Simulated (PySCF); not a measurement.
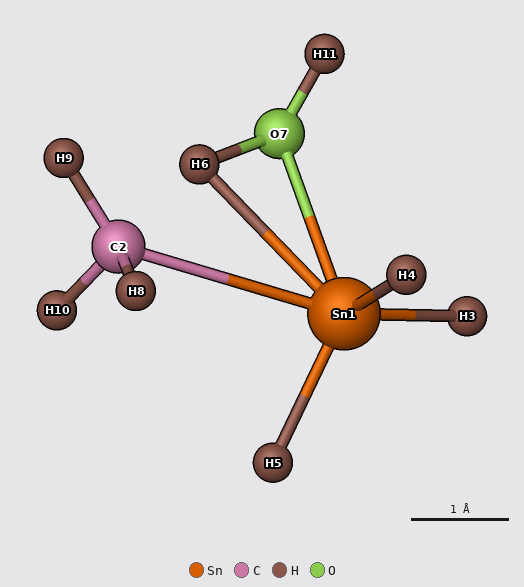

*The structure as given in the input (ball-and-stick view, seen at a tilt; atoms are numbered from 1 in the order of the input). Sticks mark near contacts.*

Bond lengths as drawn: C–H 1.09 to 1.10 Å, C–Sn 2.52 Å, H–O 0.96 to 1.17 Å, H–Sn 1.71 to 2.16 Å and O–Sn 2.20 Å.

# Run report: CH8OSn, frequency calculation

System: CH8OSn.
Method: RKS PBE0-D4/def2-TZVP, density fitting (PySCF 2.14.0).

The geometry is a transition state. The reaction was set up to form Sn1–O7 and C2–H6 and to break Sn1–C2 and H6–O7 (atoms counted from 1 in the order of the input); sticks are drawn by distance alone. The geometry comes from this level: PBE0-D4/def2-TZVP.

**The input**
```python
import json, numpy as np
from pyscf import gto, scf, dft, mp, cc
EV, BOHR = 27.211386245988, 0.529177210903
mol = gto.M(atom="""
Sn -0.683157 -0.847352 -0.635989
C 0.116798 1.331651 0.346171
H -0.328916 -2.347298 -1.401596
H -1.802318 -1.118825 0.622887
H -1.235962 0.189117 -1.882123
H 0.906004 0.112535 0.472239
O 1.331625 -0.945885 0.235128
H -0.924633 1.548954 0.594296
H 0.705909 1.692102 1.200044
H 0.401431 1.920393 -0.527113
H 1.513018 -1.535291 0.975956
""", basis="def2-tzvp", ecp={"Sn": "def2-svp"}, charge=0, spin=0, max_memory=8670, verbose=0)
def mean_field(mol, dm=None):
    mf = dft.RKS(mol, xc="pbe0").density_fit()
    mf.conv_tol = 1e-9; mf.grids.level = 4
    mf.kernel(dm0=dm)
    if not mf.converged: mf = mf.newton().run(mf.mo_coeff, mf.mo_occ)
    assert mf.converged
    return mf
def d4(mol):
    from pyscf.dispersion.dftd4 import DFTD4Dispersion
    real = gto.M(atom=[(mol.atom_pure_symbol(i), mol.atom_coord(i)) for i in range(11)], unit='B', charge=mol.charge, spin=None, basis='def2-svp', verbose=0)
    r = DFTD4Dispersion(real, xc="pbe0", atm=True).get_dispersion(grad=True); return r["energy"], r["gradient"]
def energy_and_gradient(mol, dm=None):
    mf = mean_field(mol, dm); e, g = d4(mol)
    return mf, (mf.e_tot + e) * EV, (mf.nuc_grad_method().kernel()[:11] + g) * EV / BOHR
out = {}
from pyscf.hessian import thermo
mf = mean_field(mol); n = mol.natm; h = mf.Hessian().kernel(); x0 = mol.atom_coords()
for i in range(n):
    for a in range(3):
        g = []
        for s in (1, -1):
            x = x0.copy(); x[i, a] += s * 0.005; g.append(d4(mol.set_geom_(x, unit='B', inplace=False))[1])
        h[i, :, a, :] += (g[0] - g[1]) / 0.01
for i in range(n): h[i, i] -= h[i].sum(0)  # translational sum rule: the analytic Hessian lacks the grid's response
w = thermo.harmonic_analysis(mol, h, imaginary_freq=False)['freq_wavenumber']; r = w[w > 0] * 1.239842e-4; T = [298.15, 498.15, 698.15, 898.15]
print("Vibrations: " + " ".join(f"{a:.2f}" for a in w) + f" cm⁻¹, zero-point energy {r.sum() / 2:.6f} eV")
A = [r.sum() / 2 + 8.617333e-5 * t * np.log(1 - np.exp(-r / 8.617333e-5 / t)).sum() for t in T]
out.update(energy=(mf.e_tot + d4(mol)[0]) * EV, converged=True, hessian=(h.transpose(0, 2, 1, 3).reshape(3 * n, -1) * EV / BOHR**2).round(5).tolist(), temperatures=T, free_energy=A)
out['s2'] = mf.spin_square()[0]; out['nelec'] = mol.nelec
print(f"Total energy {out['energy']:.6f} eV, <S^2> {out['s2']:.4f}")
json.dump(out, open("out.json", "w"), default=float)
```

Run as:
```bash
OMP_NUM_THREADS=4 python run.py
```

**The program's output**
```
Vibrations: -1264.91 76.86 173.93 281.84 374.72 399.01 478.36 527.88 547.36 630.44 673.64 724.63 746.60 757.44 798.82 1199.70 1366.83 1422.65 1446.27 1764.98 1886.39 1916.06 1949.71 3023.53 3106.64 3150.33 3831.44 cm⁻¹, zero-point energy 2.061613 eV
Total energy -9041.639852 eV, <S^2> 0.0000
```

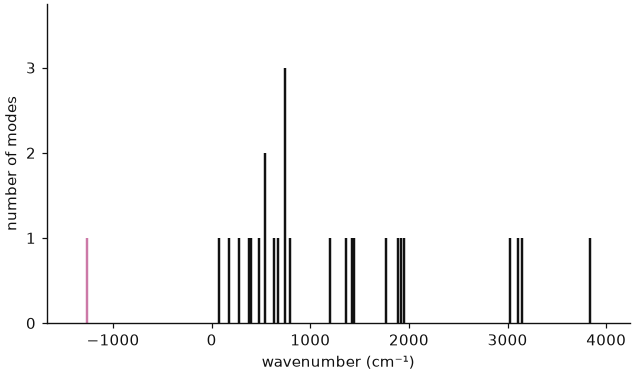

*Harmonic vibrational wavenumbers from the force constants; neighbouring modes closer than 23 cm⁻¹ are counted in one stick, and imaginary ones are drawn at negative wavenumbers.*

27 modes from 1265i to 3831 cm⁻¹, 1 imaginary beyond 8i (1265i cm⁻¹): a first-order saddle point, if the geometry is stationary.

**Results in brief**

| quantity | value |
| --- | --- |
| outcome | converged |
| total energy | −9041.6399 eV |
| hardware | 4 threads of Intel Xeon @ 2.50GHz, 180 GiB of memory available, shared host |
| wall time | 8.1 min (CPU time 26 min) |
| peak memory | 2.2 GiB |
